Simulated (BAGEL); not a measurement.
**C5H10 (2-methyl-2-butene) at HF/6-31G(d) (density fitting with cc-pvqz-jkfit, spherical functions)**

What is the energy change on altering one bond length of C5H10 (2-methyl-2-butene) at HF/6-31G* (density fitting with cc-pvqz-jkfit, spherical functions)? 

The calculation is run with BAGEL 1.2.2.

### Step 1. The structure to begin with

C5H10 has 15 atoms, charge 0, and is taken as a singlet. As SMILES, `CC=C(C)C`. Geometry: relaxed at PBE0-D4/def2-TZVP.

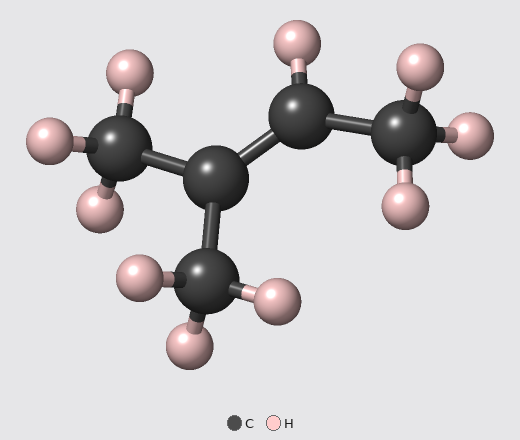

Viewed from a chosen angle; carbon dark grey, hydrogen pink.

### Step 2. A single-point energy at HF/6-31G(d) (density fitting with cc-pvqz-jkfit, spherical functions)

Input file calc.json:

```json
{ "bagel": [

{
  "title": "molecule",
  "basis": "6-31gs.json",
  "df_basis": "cc-pvqz-jkfit",
  "angstrom": true,
  "geometry": [
    { "atom": "C", "xyz": [      -1.626120,       0.179450,       1.330020 ] },
    { "atom": "C", "xyz": [      -0.305100,      -0.372530,       0.915100 ] },
    { "atom": "C", "xyz": [       0.384760,      -0.114360,      -0.196450 ] },
    { "atom": "C", "xyz": [       1.708560,      -0.768260,      -0.446310 ] },
    { "atom": "C", "xyz": [      -0.059710,       0.816790,      -1.279750 ] },
    { "atom": "H", "xyz": [      -2.356300,      -0.624270,       1.471640 ] },
    { "atom": "H", "xyz": [      -1.546020,       0.698280,       2.291000 ] },
    { "atom": "H", "xyz": [      -2.042380,       0.881800,       0.608110 ] },
    { "atom": "H", "xyz": [       0.141130,      -1.073930,       1.618460 ] },
    { "atom": "H", "xyz": [       1.689940,      -1.348680,      -1.375470 ] },
    { "atom": "H", "xyz": [       2.499640,      -0.019340,      -0.564270 ] },
    { "atom": "H", "xyz": [       1.989830,      -1.436860,       0.368650 ] },
    { "atom": "H", "xyz": [       0.676860,       1.614650,      -1.424320 ] },
    { "atom": "H", "xyz": [      -0.131040,       0.285520,      -2.235080 ] },
    { "atom": "H", "xyz": [      -1.024030,       1.281750,      -1.081320 ] }
  ]
},

{
  "title": "hf"
},

{
  "title": "print",
  "file": "orbitals.molden",
  "orbitals": true
}

]}
```

The basis set 6-31G* is read from a file made from the Basis Set Exchange's data (not shown).

The run is started by

```sh
$ BAGEL_NUM_THREADS=1 BAGEL calc.json > calc.out
```

Log:

```text
* using 1 threads per process

  ===============================================================
  ===============================================================

  *** Geometry ***

  { "atom" : "C", "xyz" : [     -3.072921,      0.339111,      2.513374 ] },
  { "atom" : "C", "xyz" : [     -0.576555,     -0.703980,      1.729288 ] },
  { "atom" : "C", "xyz" : [      0.727091,     -0.216109,     -0.371237 ] },
  { "atom" : "C", "xyz" : [      3.228710,     -1.451801,     -0.843404 ] },
  { "atom" : "C", "xyz" : [     -0.112836,      1.543509,     -2.418377 ] },
  { "atom" : "H", "xyz" : [     -4.452762,     -1.179699,      2.780997 ] },
  { "atom" : "H", "xyz" : [     -2.921554,      1.319558,      4.329363 ] },
  { "atom" : "H", "xyz" : [     -3.859539,      1.666360,      1.149161 ] },
  { "atom" : "H", "xyz" : [      0.266697,     -2.029434,      3.058446 ] },
  { "atom" : "H", "xyz" : [      3.193524,     -2.548636,     -2.599262 ] },
  { "atom" : "H", "xyz" : [      4.723635,     -0.036547,     -1.066316 ] },
  { "atom" : "H", "xyz" : [      3.760234,     -2.715272,      0.696648 ] },
  { "atom" : "H", "xyz" : [      1.279080,      3.051246,     -2.691575 ] },
  { "atom" : "H", "xyz" : [     -0.247630,      0.539555,     -4.223689 ] },
  { "atom" : "H", "xyz" : [     -1.935136,      2.422156,     -2.043399 ] },

  Number of auxiliary basis functions:     1040

  Since a DF basis is specified, we compute 2- and 3-index integrals:
    o Being stored without compression. Storage requirement is 0.067 GB

  Number of basis functions:       90
  Number of electrons      :       40

    * METHOD: MOLECULE                             2.02

  *** RHF ***

  === Nuclear Repulsion ===
   175.1962830288

      * DIIS with orbital gradients will be used.

  === RHF iteration (6-31gs.json) ===
      0       -194.99813729          0.01438219           0.22
      1       -195.12764385          0.00471358           0.22
      2       -195.14228434          0.00151916           0.22
      3       -195.14386733          0.00016666           0.22
      4       -195.14389071          0.00007124           0.22
      5       -195.14389436          0.00001476           0.22
      6       -195.14389457          0.00000776           0.22
      7       -195.14389461          0.00000196           0.22
      8       -195.14389462          0.00000063           0.22
      9       -195.14389462          0.00000018           0.22
     10       -195.14389462          0.00000005           0.22
     11       -195.14389462          0.00000001           0.22
     12       -195.14389462          0.00000000           0.22
    * SCF iteration converged.

    * Permanent dipole moment:
           (   -0.001504,    -0.033495,     0.056733) a.u.

    * METHOD: HF                                   3.35

    * METHOD: PRINT                                0.02

  ===============================================================
```

Wall time 6 s (1 thread of Intel Xeon Platinum 8259CL at 2.50GHz (Skylake/Cascade Lake), shared host); peak memory 0.24 GiB.

### Step 3. The distorted shape

Input file input.json:

```json
{ "bagel" : [

{
  "title" : "molecule",
  "basis" : "6-31gs.json",
  "df_basis" : "cc-pvqz-jkfit",
  "angstrom" : true,
  "geometry" : [
    { "atom" : "C", "xyz" : [   -1.759978,    0.389853,    1.119029 ] },
    { "atom" : "C", "xyz" : [   -0.438958,   -0.162127,    0.704109 ] },
    { "atom" : "C", "xyz" : [    0.250902,    0.096043,   -0.407441 ] },
    { "atom" : "C", "xyz" : [    1.574702,   -0.557857,   -0.657301 ] },
    { "atom" : "C", "xyz" : [   -0.193568,    1.027193,   -1.490741 ] },
    { "atom" : "H", "xyz" : [   -2.490158,   -0.413867,    1.260649 ] },
    { "atom" : "H", "xyz" : [   -1.679878,    0.908683,    2.080009 ] },
    { "atom" : "H", "xyz" : [   -2.176238,    1.092203,    0.397119 ] },
    { "atom" : "H", "xyz" : [    0.141130,   -1.073930,    1.618460 ] },
    { "atom" : "H", "xyz" : [    1.556082,   -1.138277,   -1.586461 ] },
    { "atom" : "H", "xyz" : [    2.365782,    0.191063,   -0.775261 ] },
    { "atom" : "H", "xyz" : [    1.855972,   -1.226457,    0.157659 ] },
    { "atom" : "H", "xyz" : [    0.543002,    1.825053,   -1.635311 ] },
    { "atom" : "H", "xyz" : [   -0.264898,    0.495923,   -2.446071 ] },
    { "atom" : "H", "xyz" : [   -1.157888,    1.492153,   -1.292311 ] }
  ]
},
{
  "title" : "hf"
},
{
  "title" : "print",
  "file" : "orbitals.molden",
  "orbitals" : true
}

]}
```

The basis set 6-31G* is read from a file made from the Basis Set Exchange's data (not shown).

The run is started by

```sh
$ BAGEL_NUM_THREADS=1 BAGEL input.json > input.out
```

Log:

```text
* using 1 threads per process

  ===============================================================
  ===============================================================

  *** Geometry ***

  { "atom" : "C", "xyz" : [     -3.325876,      0.736715,      2.114658 ] },
  { "atom" : "C", "xyz" : [     -0.829510,     -0.306376,      1.330573 ] },
  { "atom" : "C", "xyz" : [      0.474136,      0.181495,     -0.769952 ] },
  { "atom" : "C", "xyz" : [      2.975756,     -1.054197,     -1.242119 ] },
  { "atom" : "C", "xyz" : [     -0.365791,      1.941113,     -2.817092 ] },
  { "atom" : "H", "xyz" : [     -4.705717,     -0.782095,      2.382281 ] },
  { "atom" : "H", "xyz" : [     -3.174509,      1.717162,      3.930647 ] },
  { "atom" : "H", "xyz" : [     -4.112494,      2.063965,      0.750446 ] },
  { "atom" : "H", "xyz" : [      0.266697,     -2.029434,      3.058446 ] },
  { "atom" : "H", "xyz" : [      2.940569,     -2.151032,     -2.997977 ] },
  { "atom" : "H", "xyz" : [      4.470680,      0.361057,     -1.465031 ] },
  { "atom" : "H", "xyz" : [      3.507279,     -2.317668,      0.297932 ] },
  { "atom" : "H", "xyz" : [      1.026125,      3.448850,     -3.090290 ] },
  { "atom" : "H", "xyz" : [     -0.500585,      0.937159,     -4.622404 ] },
  { "atom" : "H", "xyz" : [     -2.188091,      2.819761,     -2.442114 ] },

  Number of auxiliary basis functions:     1040

  Since a DF basis is specified, we compute 2- and 3-index integrals:
    o Being stored without compression. Storage requirement is 0.067 GB

  Number of basis functions:       90
  Number of electrons      :       40

    * METHOD: MOLECULE                             1.95

  *** RHF ***

  === Nuclear Repulsion ===
   173.9730874823

      * DIIS with orbital gradients will be used.

  === RHF iteration (6-31gs.json) ===
      0       -194.95240265          0.01440384           0.23
      1       -195.08148374          0.00503722           0.22
      2       -195.09801924          0.00168985           0.22
      3       -195.09993167          0.00025914           0.22
      4       -195.09997688          0.00008116           0.22
      5       -195.09998349          0.00002777           0.22
      6       -195.09998411          0.00001127           0.22
      7       -195.09998427          0.00000391           0.22
      8       -195.09998429          0.00000085           0.22
      9       -195.09998430          0.00000027           0.22
     10       -195.09998430          0.00000008           0.22
     11       -195.09998430          0.00000002           0.22
     12       -195.09998430          0.00000001           0.24
    * SCF iteration converged.

    * Permanent dipole moment:
           (    0.064064,    -0.144434,     0.172859) a.u.

    * METHOD: HF                                   3.36

    * METHOD: PRINT                                0.02

  ===============================================================
```

Wall time 5.7 s (1 thread of Intel Xeon Platinum 8259CL at 2.50GHz (Skylake/Cascade Lake), shared host); peak memory 0.24 GiB.

### Step 4. Summary of results

At HF/6-31G* (density fitting with cc-pvqz-jkfit, spherical functions):

| quantity | value |
| --- | --- |
| first shape: total energy | -195.14389 Eh |
| first shape: dipole moment | 0.17 D |
| first shape: HOMO energy | -8.90 eV |
| first shape: LUMO energy | 5.34 eV |
| first shape: HOMO–LUMO gap | 14.24 eV |
| distorted shape: total energy | -195.09998 Eh |
| distorted shape: dipole moment | 0.60 D |
| distorted shape: HOMO energy | -9.03 eV |
| distorted shape: LUMO energy | 5.27 eV |
| distorted shape: HOMO–LUMO gap | 14.30 eV |
| energy change with the C2–H9 bond stretched from 1.089 to 1.416 Å | 1.195 eV |

**Reading.** With the C2–H9 bond stretched from 1.089 to 1.416 Å the energy rises by 1.19 eV (28 kcal/mol). The first shape isn't relaxed at this level, so the change isn't measured from a minimum.
